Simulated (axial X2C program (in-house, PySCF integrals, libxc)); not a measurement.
**AtBr⁻: relativistic diatomic calculation**

System: AtBr⁻, single determinant with M_S = 1/2 and |Λ| = 0.
Method: r2SCAN, spin-free X2C-1e, At dyall-av2z, Br dyall-av2z (cores contracted) (axial X2C program (in-house, PySCF integrals, libxc)).

**Results in brief**

| quantity | value |
| --- | --- |
| outcome | converged |
| bond length rₑ | 3.162 Å |
| ωₑ | 105.4 cm⁻¹ |
| energy at the minimum | −25480.27645 hartree |
| depth below the fragments | 1.40 eV |
| largest ⟨S²⟩ along the curve | 0.75 |
| hardware | 1 thread of Arm Neoverse N1, 54 GiB of memory available, shared host |
| wall time | 13 s |

**Input**
```
{"zs": [85, 35], "q": -1, "bas": ["dyall-av2z", "dyall-av2z"], "levels": ["PBE0", "HF", "M06", "r2SCAN"], "cc": false, "r0": 2.61, "npts": 10, "nst": 2, "ntry": 6}
```

The line is the task of a batch: nuclear charges, charge, bases, the levels to run, a first guess of the distance and further settings. This report covers r2SCAN without spin-orbit coupling. The log is that of the reference distance 3.232 Å.

Launched within a batch (the task file carries these settings):
```bash
python <driver script> task.json out
```

**Output**
```
spin-free X2C-1e  r2SCAN
basis functions 200  fitting functions 1167  grid points 5806
iter        total energy     max residual
   1     -25480.271623070     4.06e-01
   2     -25480.276037166     8.20e-03
   3     -25480.275593446     8.54e-03
   4     -25480.276080281     2.59e-03
   5     -25480.276233651     8.82e-04
   6     -25480.276254310     7.84e-05
   7     -25480.276254466     2.13e-05
   8     -25480.276254475     2.89e-06
   9     -25480.276254475     1.99e-06
converged
one-electron -35840.99005204  Coulomb 10387.93014367  exact exchange 0.00000000  xc functional -514.31479985  nuclear repulsion 487.09845374
```

**The points of the curve**

```tsv
R (Å)	E (hartree)	dipole (D; origin at the first atom, positive when the second is positive)	highest filled (eV)	lowest empty (eV)
2.812	−25480.267981	−6.40	−0.19	1.01
2.941	−25480.273631	−6.98	−0.55	0.64
3.038	−25480.275675	−7.39	−0.80	0.38
3.135	−25480.276419	−7.77	−1.02	0.15
3.232	−25480.276254	−8.14	−1.22	−0.06
3.345	−25480.275312	−8.55	−1.43	−0.29
3.458	−25480.273859	−8.95	−1.55	−0.49
3.604	−25480.271641	−9.43	−1.64	−0.71
3.781	−25480.268803	−10.00	−1.73	−0.95
4.040	−25480.265040	−10.76	−1.84	−1.23
```

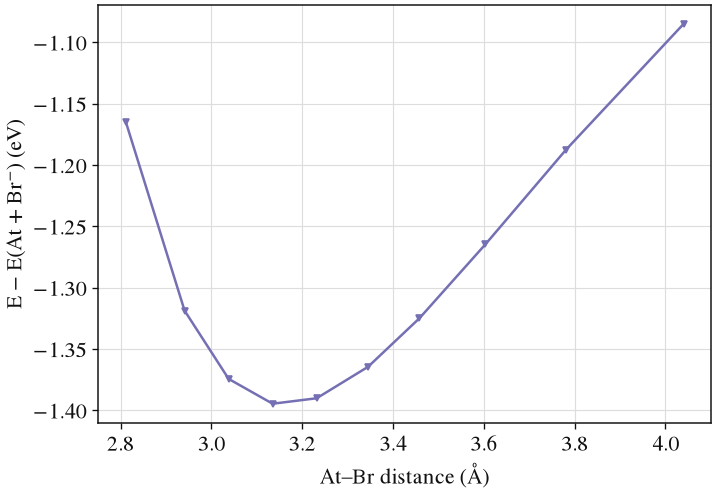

Energy at 10 bond lengths, for one set of occupations held fixed; the line joins the points. A polynomial of degree 6 through 9 points gives rₑ = 3.162 Å, ωₑ = 105.4 cm⁻¹, ωₑxₑ = 0.52 cm⁻¹ and Bₑ = 0.02940 cm⁻¹. The minimum lies 1.40 eV below At + Br⁻, each computed as one determinant at the same level.

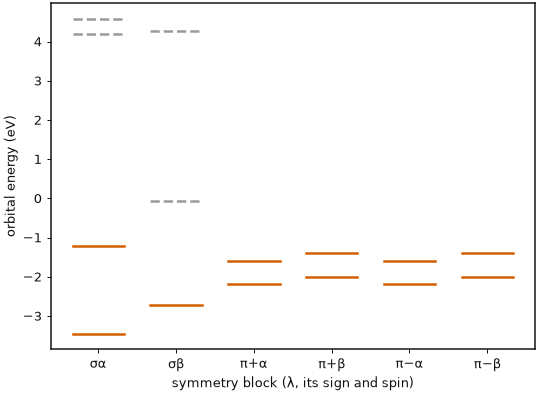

Orbital energies near the frontier at 3.23 Å, filled (solid) and empty (dashed); a label such as π−α means λ = −1 and α spin. The highest filled orbital (σα; 50 % At p, 42 % Br p) lies at −1.22 eV, the lowest empty one (σβ; 56 % At p, 37 % Br p) at −0.06 eV.
